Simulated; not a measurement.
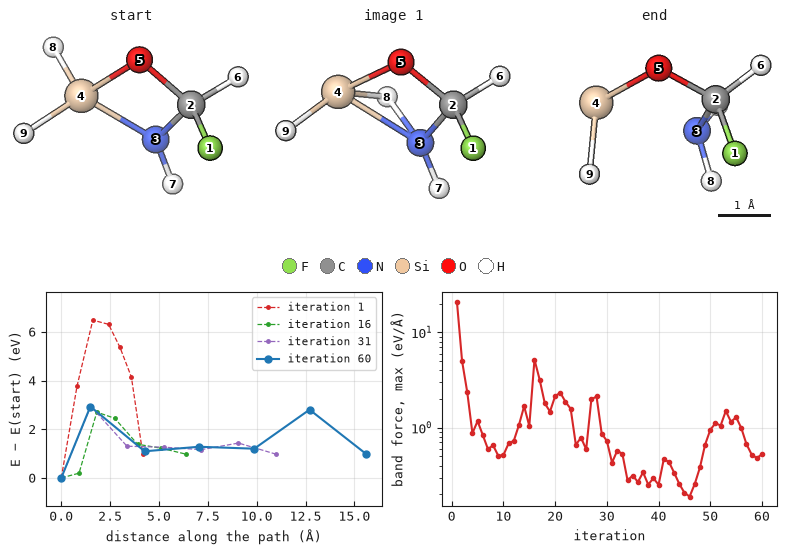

A search for the minimum-energy path of CH4FNOSi by the nudged elastic band. Images are numbered from 0 (start) to 6 (end). The plot follows the band through its iterations. Style: ball-and-stick. Shown at a tilt.

Theory: RKS B3LYP-D4/def2-SVP. Run with 5 movable images; climbing image; force threshold 0.05 eV/Å; iteration limit 60; starting path through a guess of the saddle point.

Q: Judge this run.

A: The result isn't final. The band hadn't converged when the run stopped after 60 iterations. The largest component of the band force went from 21 to 0.53 eV/Å. The barrier read from it is provisional, though the highest image hardly moved in the last two iterations. The first iteration put the highest image at 6.48 eV. Forward barrier 2.93 eV, backward barrier 1.96 eV, with image 1 at the top; the reaction energy is +0.98 eV. The profile has 3 maxima (images 1, 3, 5) with a dip at image 2 (+1.09 eV), which on an unconverged band is provisional.

The B3LYP-D4/def2-SVP path search behind this (9 atoms in its input) lasted 13 min of wall time on 2 threads of Intel Xeon Platinum 8488C (Sapphire Rapids), with a peak memory of 0.2 GiB. The host was shared, and the program was a development build.
